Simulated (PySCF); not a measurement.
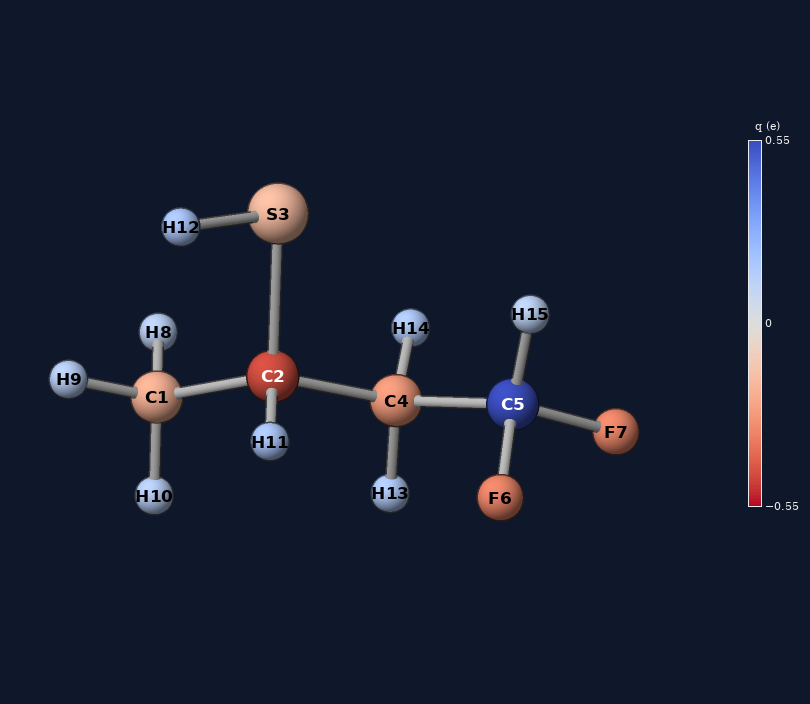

Atoms are coloured by their Mulliken charges. The geometry was computed by an optimisation with PBE0-D3(BJ)/def2-SVP. No frequency run is at hand to confirm it as a minimum. Method: PBE0/pcSseg-1 in dichloromethane (IEF-PCM) (PySCF 2.14.0).

List the Mulliken charges.

```json
{"atom": "C1", "value (e)": "−0.20"}
{"atom": "C2", "value (e)": "−0.45"}
{"atom": "S3", "value (e)": "−0.16"}
{"atom": "C4", "value (e)": "−0.26"}
{"atom": "C5", "value (e)": "0.54"}
{"atom": "F6", "value (e)": "−0.32"}
{"atom": "F7", "value (e)": "−0.32"}
{"atom": "H8", "value (e)": "0.12"}
{"atom": "H9", "value (e)": "0.13"}
{"atom": "H10", "value (e)": "0.13"}
{"atom": "H11", "value (e)": "0.18"}
{"atom": "H12", "value (e)": "0.18"}
{"atom": "H13", "value (e)": "0.16"}
{"atom": "H14", "value (e)": "0.16"}
{"atom": "H15", "value (e)": "0.12"}
```

Mulliken values depend strongly on the basis set and can even reverse the polarity of a bond.

Timing: the PBE0/pcSseg-1 NMR shielding run behind this (15 atoms in its input) took 30 s (wall time) on one thread (processor not recorded).
